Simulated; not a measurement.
## MoSe₂: single-point calculation

- system: MoSe₂ (slab, 3 atoms in the cell)
- method: DFT PBE, scalar-relativistic, plane waves, PAW, spin-polarised

Figures and captions count atoms from 1; the log counts them from 0 in places.

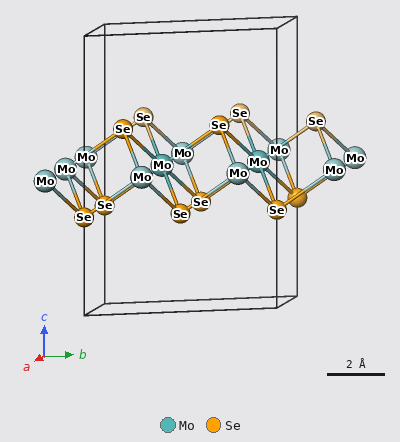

Figure 1. The input geometry (ball-and-stick view of the 1 × 2 repeat of the cell, with the vacuum cut short, seen slightly off an axis; neighbours outside the cell are drawn fainter). An atom can appear more than once, as a periodic image. Near neighbours in the periodic cell (some may lie outside the picture): Mo has 6 Se at 2.55 Å; Se has 3 Mo at 2.55 Å.

## Input file
```yaml
crystal:
  lattice:
    - [3.592962, 0.0, 0.0]
    - [-1.796481, 3.111596, 0.0]
    - [0.0, 0.0, 18.0]
  atoms:
    - { symbol: Mo, position: [0.33333333, 0.66666667, 0.5], spin: 1.0 }
    - { symbol: Se, position: [0.66666667, 0.33333333, 0.58221843] }
    - { symbol: Se, position: [0.0, 0.0, 0.41778157] }
  periodic: [true, true, false]
basis:
  ecutwfc: 420
kpoints:
  mp_grid: { grid: [6, 6, 1] }
hamiltonian:
  xc: pbe
scf:
  occupations: { method: gaussian, width: 0.1 }
  lower_state_search: "off"
output:
  forces: true
  stress: true
  eigenvalues: true
  populations: true
magnetization:
  spin_polarized: true
```

Run on 4 threads of Intel Xeon (Granite Rapids), 32 GiB of memory available, shared host.

Launch command:
```bash
dft run input.yaml --threads 4 --pin off --max-ram 11264MiB --backend cpu --events-out ev --progress --plain --runs-dir out
```

## Log
```
Warning: crystal.periodic: the lattice vector that does not repeat stood 0.000° off the slab's normal, 18.000 Å along it as the deck builds it. The run solves the slab on a vector along the normal, 29.720 Å long, with every atom where it was (on the deck's vector they left 15.04 Å outside them, and the widest stretch free of ions among them is 1.48 Å). A fractional position that the run reports is one of the run's cell, which starts as this one, and not of the deck's: it goes into a deck with that cell's vectors. The slab on that cell runs as it stands in a deck that lists each atom with its symbol and moment, types crystal.periodic and leaves out crystal.checkpoint, crystal.saddle_side, crystal.structure_sha256, crystal.space_group, crystal.setting, crystal.reduce_to_primitive, crystal.supercell, crystal.defects and each atom's wyckoff. Where those keys changed the vectors of the plane, lay the indices of each lattice_plane and lattice_line anew on these rows. Along the normal they count this vector already. An outside_sphere can name other atoms there (type this run's as sites). In the order of the run's atom list the slab is: crystal.lattice: [[3.592962, 0.0, 0.0], [-1.796481, 3.111596, 0.0], [0.0, -0.0, 29.71972696]]; position: [0.3333333299999999, 0.6666666699999999, 0.3028291616579508]; position: [0.66666667, 0.3333333299999999, 0.35262543811741665]; position: [0.0, 0.0, 0.253032885198485];
crystal.periodic: the lattice vector that does not repeat stood 0.000° off the slab's normal, 18.000 Å along it as the deck builds it. The run solves the slab on a vector along the normal, 29.720 Å long, with every atom where it was (on the deck's vector they left 15.04 Å outside them, and the widest stretch free of ions among them is 1.48 Å). A fractional position that the run reports is one of the run's cell, which starts as this one, and not of the deck's: it goes into a deck with that cell's vectors. The slab on that cell runs as it stands in a deck that lists each atom with its symbol and moment, types crystal.periodic and leaves out crystal.checkpoint, crystal.saddle_side, crystal.structure_sha256, crystal.space_group, crystal.setting, crystal.reduce_to_primitive, crystal.supercell, crystal.defects and each atom's wyckoff. Where those keys changed the vectors of the plane, lay the indices of each lattice_plane and lattice_line anew on these rows. Along the normal they count this vector already. An outside_sphere can name other atoms there (type this run's as sites). In the order of the run's atom list the slab is: crystal.lattice: [[3.592962, 0.0, 0.0], [-1.796481, 3.111596, 0.0], [0.0, -0.0, 29.71972696]]; position: [0.3333333299999999, 0.6666666699999999, 0.3028291616579508]; position: [0.66666667, 0.3333333299999999, 0.35262543811741665]; position: [0.0, 0.0, 0.253032885198485];
Engine: dft, x86_64-unknown-linux-gnu
Pseudopotentials: kind: paw
Pseudopotential: Mo, paw, valence charge 14, recommended cutoff 420 eV (normal), Mo.paw
Pseudopotential: Se, paw, valence charge 16, recommended cutoff 420 eV (normal), Se.paw
Functional definition: PBE
  parameter kappa = 0.804
  parameter beta = 0.06672455060314922
  exchange = pbe_x(kappa = kappa, mu = beta*pi^2/3)
  correlation = pbe_c(beta = beta)
Crystal: 3 atoms, lattice volume = 332.262 Å³
Basis set: ecut = 420 eV, 6375 PW (Γ), exchange–correlation on 50×50×400 points (8 copies of the dense FFT grid, shifted against one another)
Bands: 29, of which v1, the nominal top of the filled ones, is band 23 counted from 1 (22 counted from 0)
Symmetry: 12 space group operations
Space group: P-3m1 (ITA 164), of the structure as read, at distance tolerance 6.9e-5 Å
Magnetic group: BNS 164.85 (UNI 1315), of the structure as read, at distance tolerance 6.9e-5 Å
k-points: 7 of 36
Non-local potential: Mo, projectors of the file, l = 0: 3, l = 1: 2, l = 2: 2, l = 3: 1
Non-local potential: Se, projectors of the file, l = 0: 2, l = 1: 2, l = 2: 3, l = 3: 1
PAW form: soft (Blöchl's): semilocal exchange-correlation on the pseudo side does not see the compensation charge
PAW one-centre angular grid: Mo, 590 points (default); XC on 64 Gauss nodes
PAW one-centre angular grid: Se, 590 points (default); XC on 64 Gauss nodes
Initial density: superposition of atomic densities (neutral atoms: chi_scale 0, normalization atom)
Starting moments: Σ|m| = 1 μB on 1 of 3 sites
Initial wavefunctions: pseudopotential atomic-orbital guess
Functional: x = pbe(κ = 0.804, μ = 0.2195149727645171), c = pbe(β = 0.06672455060314922)
SCF iter   1: F=—  HF=-15896.281112 eV  |F-HF|=—  |Δ(HF+E_count)|=         —  Δρ=2.50e-2 (↑2.50e-2 ↓1.17e-2)  dr2=6.53e0  dr2_m=2.96e-1  M=0.180 μB ∫|m|=0.348 μB  β_m=0.30  ethr=3.10e-3  ⟨swp⟩=12.9  Hψ=2554  notcnv=0
preconditioner: auto → Resta (q_TF=auto, 1.962 Å⁻¹)  ε∞=1.9  [insulator: Δε(μ)=0.103 eV  Ē_g=9.138 eV  σ=0.100 eV  W_gap=0.53  n_scr=18 (ndim 8)  ℏωp=8.6 eV  f_vac=0.770  D(μ)=2.33/eV (n_scr^D=10)  ε∞_Penn≈1.9  vacuum switching on, ρ_ref=6.1e-3 e/Å³]
spin=Collinear: Resta preconditioning applied to the charge; magnetization (m = ρ↑ − ρ↓) channel mixes plain (no charge-response kernel on spin).
SCF iter   2: F=—  HF=-15895.246007 eV  |F-HF|=—  |Δ(HF+E_count)|=    1.04e0  Δρ=1.01e-2 (↑6.31e-3 ↓1.01e-2)  dr2=1.29e0  dr2_m=1.12e-1  M=0.238 μB ∫|m|=0.437 μB  β_m=0.30  ethr=3.10e-3  ⟨swp⟩=3.9  Hψ=894  notcnv=0  defer=16
preconditioner: auto → LDOS  [metal: Δε(μ)=0.093 eV  Ē_g=8.608 eV  σ=0.100 eV  W_gap=0.46  n_scr=18 (ndim 8)  ℏωp=8.6 eV  f_vac=0.771  D(μ)=3.24/eV (n_scr^D=12)]
spin=Collinear: LDOS preconditioning applied to the charge; magnetization (m = ρ↑ − ρ↓) channel mixes plain (no charge-response kernel on spin).
SCF iter   3: F=—  HF=-15895.105915 eV  |F-HF|=—  |Δ(HF+E_count)|=   1.40e-1  Δρ=7.71e-3 (↑7.71e-3 ↓5.90e-3)  dr2=2.39e-1  dr2_m=8.87e-2  M=0.115 μB ∫|m|=0.319 μB  β_m=0.30  ethr=2.81e-3  ⟨swp⟩=2.6  Hψ=689  notcnv=0  defer=17
SCF iter   4: F=—  HF=-15895.078867 eV  |F-HF|=—  |Δ(HF+E_count)|=   2.70e-2  Δρ=5.26e-3 (↑2.61e-3 ↓5.26e-3)  dr2=7.14e-2  dr2_m=4.02e-2  M=0.147 μB ∫|m|=0.318 μB  β_m=0.30  ethr=5.20e-4  ⟨swp⟩=3.2  Hψ=876  notcnv=0  defer=17
SCF iter   5: F=—  HF=-15895.086024 eV  |F-HF|=—  |Δ(HF+E_count)|=   7.16e-3  Δρ=4.47e-3 (↑4.47e-3 ↓2.43e-3)  dr2=5.45e-2  dr2_m=3.27e-2  M=0.081 μB ∫|m|=0.238 μB  β_m=0.30  ethr=1.55e-4  ⟨swp⟩=2.9  Hψ=733  notcnv=0  defer=17
SCF iter   6: F=—  HF=-15895.085726 eV  |F-HF|=—  |Δ(HF+E_count)|=   2.98e-4  Δρ=2.53e-3 (↑2.39e-3 ↓2.53e-3)  dr2=4.25e-4  dr2_m=1.83e-2  M=0.077 μB ∫|m|=0.211 μB  β_m=0.30  ethr=1.18e-4  ⟨swp⟩=2.6  Hψ=642  notcnv=0  defer=17
SCF iter   7: F=—  HF=-15895.089623 eV  |F-HF|=—  |Δ(HF+E_count)|=   3.90e-3  Δρ=1.96e-3 (↑1.96e-3 ↓1.88e-3)  dr2=1.37e-4  dr2_m=1.12e-2  M=0.065 μB ∫|m|=0.182 μB  β_m=0.30  ethr=9.25e-7  ⟨swp⟩=3.5  Hψ=716  notcnv=0  defer=17
Mixer restart at iter 7: flushing history
spin-set hold released at iteration 7 (site moments contracting): the magnetisation degrees of freedom join the quasi-Newton model from the next iteration; the mixer history was flushed
SCF iter   8: F=—  HF=-15895.092089 eV  |F-HF|=—  |Δ(HF+E_count)|=   2.47e-3  Δρ=1.52e-3 (↑1.52e-3 ↓1.48e-3)  dr2=5.31e-5  dr2_m=6.83e-3  M=0.059 μB ∫|m|=0.159 μB  β_m=0.63  ethr=2.98e-7  ⟨swp⟩=3.0  Hψ=622  notcnv=0  defer=17
SCF iter   9: F=—  HF=-15895.096520 eV  |F-HF|=—  |Δ(HF+E_count)|=   4.43e-3  Δρ=2.44e-4 (↑2.44e-4 ↓1.96e-4)  dr2=2.35e-5  dr2_m=1.45e-4  M=0.035 μB ∫|m|=0.069 μB  β_m=0.82  ethr=1.16e-7  ⟨swp⟩=4.1  Hψ=988  notcnv=0  defer=17
SCF iter  10: F=—  HF=-15895.096768 eV  |F-HF|=—  |Δ(HF+E_count)|=   2.48e-4  Δρ=1.40e-4 (↑1.01e-4 ↓1.40e-4)  dr2=3.16e-5  dr2_m=4.29e-5  M=0.027 μB ∫|m|=0.049 μB  β_m=0.91  ethr=5.10e-8  ⟨swp⟩=3.3  Hψ=880  notcnv=0  defer=17
SCF iter  11: F=—  HF=-15895.096865 eV  |F-HF|=—  |Δ(HF+E_count)|=   9.72e-5  Δρ=8.17e-5 (↑8.09e-5 ↓8.17e-5)  dr2=2.12e-5  dr2_m=1.87e-5  M=0.021 μB ∫|m|=0.035 μB  β_m=0.96  ethr=5.10e-8  ⟨swp⟩=3.1  Hψ=837  notcnv=0  defer=17
SCF iter  12: F=—  HF=-15895.096914 eV  |F-HF|=—  |Δ(HF+E_count)|=   4.95e-5  Δρ=7.42e-5 (↑7.42e-5 ↓4.56e-5)  dr2=1.12e-5  dr2_m=9.80e-6  M=0.015 μB ∫|m|=0.024 μB  β_m=0.98  ethr=4.61e-8  ⟨swp⟩=3.0  Hψ=839  notcnv=0  defer=17
SCF iter  13: F=—  HF=-15895.096950 eV  |F-HF|=—  |Δ(HF+E_count)|=   3.53e-5  Δρ=5.58e-5 (↑2.16e-5 ↓5.58e-5)  dr2=5.25e-6  dr2_m=3.70e-6  M=0.009 μB ∫|m|=0.014 μB  β_m=0.93  ethr=2.44e-8  ⟨swp⟩=3.1  Hψ=868  notcnv=0  defer=17
SCF iter  14: F=—  HF=-15895.096968 eV  |F-HF|=—  |Δ(HF+E_count)|=   1.79e-5  Δρ=1.08e-5 (↑4.04e-6 ↓1.08e-5)  dr2=4.25e-7  dr2_m=7.13e-8  M=0.000 μB ∫|m|=0.001 μB  β_m=0.79  ethr=1.14e-8  ⟨swp⟩=3.9  Hψ=927  notcnv=0  defer=17
iter 15 did not close the SCF: its close was put off for a magnetic moment that had not settled (scf_convergence_deferred on its scf_iter line)
SCF iter  15: F=-15895.096968 eV  HF=-15895.096968 eV  |F-HF|=4.18e-8  |Δ(HF+E_count)|=   1.08e-7  Δρ=2.25e-6 (↑2.25e-6 ↓1.93e-6)  dr2=1.20e-8  dr2_m=1.11e-8  M=-0.000 μB ∫|m|=0.001 μB  β_m=0.78  ethr=2.17e-10  ⟨swp⟩=15.4  Hψ=2731  notcnv=0
iter 16 did not close the SCF: its close was put off for a magnetic moment that had not settled (scf_convergence_deferred on its scf_iter line)
SCF iter  16: F=-15895.096968 eV  HF=-15895.096968 eV  |F-HF|=3.55e-9  |Δ(HF+E_count)|=   7.44e-8  Δρ=7.79e-7 (↑5.94e-7 ↓7.79e-7)  dr2=1.19e-9  dr2_m=1.28e-9  M=-0.000 μB ∫|m|=0.000 μB  β_m=0.76  ethr=2.61e-11  ⟨swp⟩=4.7  Hψ=1571  notcnv=0
iter 17 did not close the SCF: its close was put off for a magnetic moment that had not settled (scf_convergence_deferred on its scf_iter line)
SCF iter  17: F=-15895.096968 eV  HF=-15895.096968 eV  |F-HF|=1.63e-9  |Δ(HF+E_count)|=   7.20e-9  Δρ=2.28e-7 (↑2.17e-7 ↓2.28e-7)  dr2=2.88e-11  dr2_m=1.45e-10  M=-0.000 μB ∫|m|=0.000 μB  β_m=0.88  ethr=2.58e-12  ⟨swp⟩=3.4  Hψ=1558  notcnv=0
SCF iter  18: F=-15895.096968 eV  HF=-15895.096968 eV  |F-HF|=5.64e-11  |Δ(HF+E_count)|=   2.07e-9  Δρ=3.09e-8 (↑3.09e-8 ↓2.49e-8)  dr2=7.63e-13  dr2_m=2.24e-12  M=0.000 μB ∫|m|=0.000 μB  ethr=1.00e-12  ⟨swp⟩=3.0  Hψ=1515  notcnv=0
WARN: the starting moments were not kept: the SCF closed with an absolute magnetisation of 3.2e-6 μB, where they sum to 1 μB in size (1 site). That is at most 0.1 of that sum. Measured as dr2_m measures the in/out step, that magnetisation stands 3.7e-12 eV from none, at or under the dr2_threshold of 1.0e-7 eV: it is no larger than a step whose dr2_m would equal this threshold. The system may hold no moment; this SCF shows only that its start led to no more than that. To try another start: raise the starting moments (crystal.atoms[].spin, magnetization.per_species, magnetization.initial_magnetization, or on a non-collinear deck that types none of these the spinor_matrix: blocks that start its atoms; where the total moment is fixed, keep their sum and leave initial_magnetization as it is; typed ones take the place of any that the run laid by itself, positive ones on a crystal's lanthanoids without a Hubbard term where scf.initial_density.shell_occupations: [] is typed) or, if the notice of its spin-set hold's release reads "site moments contracting" or "site moments show no strong build", lengthen the hold (scf.mixing.spin_hold: { on: { confirm: 4 } }). Each may lead to a state that holds a moment. A second SCF, from the converged charge density, with the starting moments and any scf.initial_density.shell_occupations laid on it anew, would have followed, and was not run: the deck does not ask for one (magnetization.retry_lost_moments is false, the default). To let it run, set magnetization.retry_lost_moments: true and run the deck again, where that key's refused combinations let it; where memory then withholds it, that run's warning says so.
SCF 1 converged in 18 iterations: F = -15895.096968 eV  dr2 = 7.63e-13
  greatest PAW one-centre occupation: 1.000 electrons in one spin orbital (limit 2), on the Se atom at site 2 (counted from 0), in its partial waves of l = 2
```

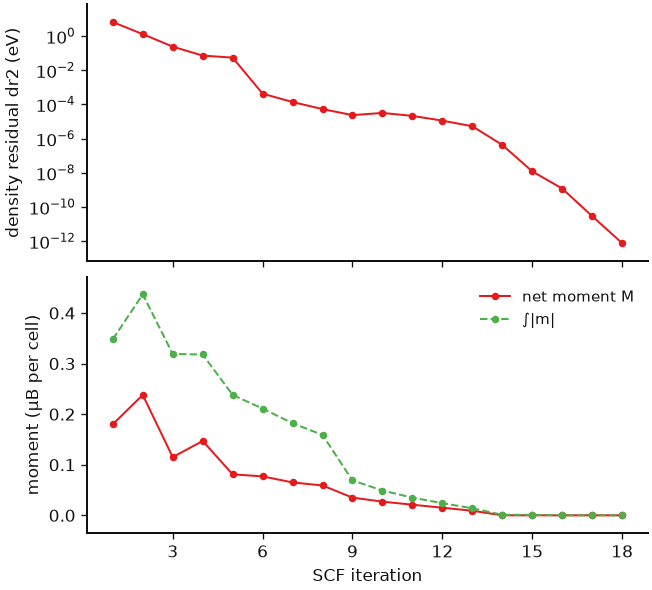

Figure 2. Convergence of the self-consistent field: density residual dr2 and magnetic moment against the SCF iteration. The residual falls almost steadily, with no more than small rises. The net moment goes from 0.2 to 0.0 μB per cell, and ∫|m| falls to zero.

```
SCF converged after 18 iterations
Magnetization: 0.0000 μB (23.0000 up, 23.0000 down)
Absolute magnetization: 0.0000 μB (∫|ρ↑−ρ↓|, with the PAW one-centre terms)
Spin contamination: 0.0000 ħ² per cell (⟨S²⟩ above its minimum at these occupations)
Per-site moments (μB) at R_I (Å): [(1.478840267902057e-6, 1.0511324610603074), (-5.2943318007048494e-8, 1.051132461060308), (-5.2943318113587815e-8, 1.0511324610603074)]
Free energy (F): -15895.096968 eV
Harris-Foulkes:  -15895.096968 eV  (|F-HF|=5.64e-11)
Internal energy: -15895.092107 eV  (E = F + TS)
E sigma→0 (E₀):  -15895.094537 eV
Entropy (-TS):   -0.004861 eV (-1.620 meV/atom)
Fermi energy:    -5.051097 eV
--- Per-component energies (eV) ---
  E_band       = -1616.789708
  E_kinetic    = 675.951140
  E_local      = -106880.075265  (includes V_loc(G=0)·N_el)
  E_nonlocal   = -1047.478216
  E_hartree    = 52882.604988
  E_xc         = -390.726654
  E_vxc        = -423.750507  (∫ρ·V_xc dr)
  E_paw        = -7024.264277  (= ΣΔE_a)
  E_vpaw       = 293.354250  (= ΣTr[D̂ρ^β])
  E_aug_tail   = -0.001133  (compensation charges beyond the density's cutoff)
  E_ewald      = 45888.897310
  E_smearing   = -0.004861  (= −TS)
  E_closure    = -0.000000  (closes the sum)
  Σ components = -15895.096968   (vs F -15895.096968, Δ=0.00e0)
--- Forces (eV/Å), atoms counted from 1 ---
  atom   1  Mo     0.00000000     0.00000000     0.00000000
  atom   2  Se     0.00000000     0.00000000     0.98426092
  atom   3  Se    -0.00000000    -0.00000000    -0.98426092
  max |Σ_I F_I| component: 4.63e-18 eV/Å
--- 2D stress c σ (N/m, compression-positive) ---
       -2.432894       0.000000       0.000000
        0.000000      -2.432894       0.000000
        0.000000       0.000000       0.000000
  P = ½ c Tr σ = -2.4329 N/m
--- Band table (eV; the first three rows and the last of 14) ---
  k-point 0 ↑: bands = ["-66.5729", "-52.7635", "-52.7635", "-52.7629", "-52.7629", "-52.7269", "-52.7269", "-52.7265", "-52.7265", "-52.7088", "-52.7086", "-40.6984", "-40.6984", "-40.4888", "-19.2043", "-18.0181", "-10.2586", "-8.9207", "-8.9207", "-6.7256", "-5.8896", "-5.8896", "-5.2464", "-5.2464", "-4.8440", "-1.4365 (-1.4365°)", "-1.4365 (-1.4365°)", "-0.7509", "-0.3720"]
  k-point 1 ↑: bands = ["-66.5711", "-52.7632", "-52.7631", "-52.7630", "-52.7626", "-52.7271", "-52.7271", "-52.7264", "-52.7263", "-52.7086", "-52.7084", "-40.7272", "-40.7049", "-40.4824", "-18.9154", "-17.9812", "-9.8924", "-9.4061", "-8.7539", "-7.5131", "-6.6703", "-6.2317", "-5.5604", "-4.5277", "-4.2397", "-2.5850", "-1.6998", "-0.1167", "0.0887"]
  k-point 2 ↑: bands = ["-66.5675", "-52.7632", "-52.7627", "-52.7623", "-52.7619", "-52.7275", "-52.7273", "-52.7263", "-52.7263", "-52.7082", "-52.7081", "-40.7844", "-40.7178", "-40.4696", "-18.2804", "-17.8738", "-10.0825", "-9.4092", "-8.8156", "-8.6312", "-6.9290", "-6.7987", "-5.8912", "-4.5049", "-4.0589", "-2.0698", "-1.6309", "0.4948", "1.2579"]
  k-point 6 ↓: bands = ["-66.5648", "-52.7627", "-52.7621", "-52.7621", "-52.7617", "-52.7273", "-52.7273", "-52.7267", "-52.7265", "-52.7079", "-52.7079", "-40.7774", "-40.7774", "-40.4600", "-17.7527", "-17.7527", "-9.7249", "-9.7249", "-9.5685", "-8.1314", "-8.1314", "-7.8365", "-5.0666", "-4.3402", "-4.3402", "-2.1245", "-2.1245", "1.7928", "2.5565"]
  ° read free of the cell's end (the report's vacuum.weakly_bound_levels)
--- Löwdin populations: 3 sites ---
  site symbol       q [e]    m [muB]
     0     Mo     13.6453     0.0000
     1     Se     16.0978    -0.0000
     2     Se     16.0978    -0.0000
  spilling = 0.003457 (of n_electrons = 46.000000)
```

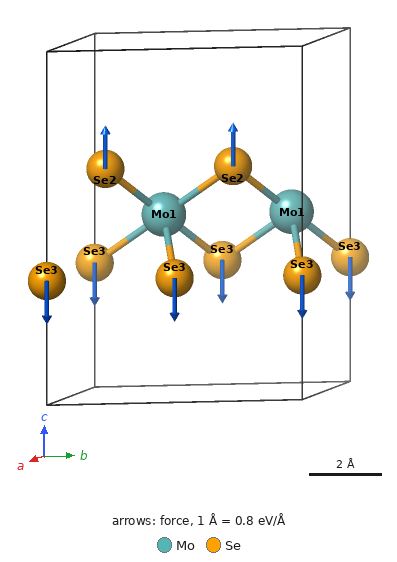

Figure 3. Forces on the atoms as blue arrows (ball-and-stick view of the 1 × 2 repeat of the cell, with the vacuum cut short, seen slightly off an axis; atoms are numbered from 1 in the order of the input). The largest act on Se2, Se3 (0.98 eV/Å). The geometry is not a stationary point of this energy.

## Key numbers

```tsv
quantity	value
outcome	converged
electrons treated	46
free energy	−15895.0970 eV
Fermi energy	−5.051 eV
gap on the k-point mesh	none (metallic)
net moment of the cell	0.00 μB
integrated absolute moment	0.00 μB
largest force (length of the vector)	0.984 eV/Å
wall time	3.6 s (CPU time 13 s)
peak memory	0.79 GiB
```

## Notes

Notes on the run: some starting moments were not kept.
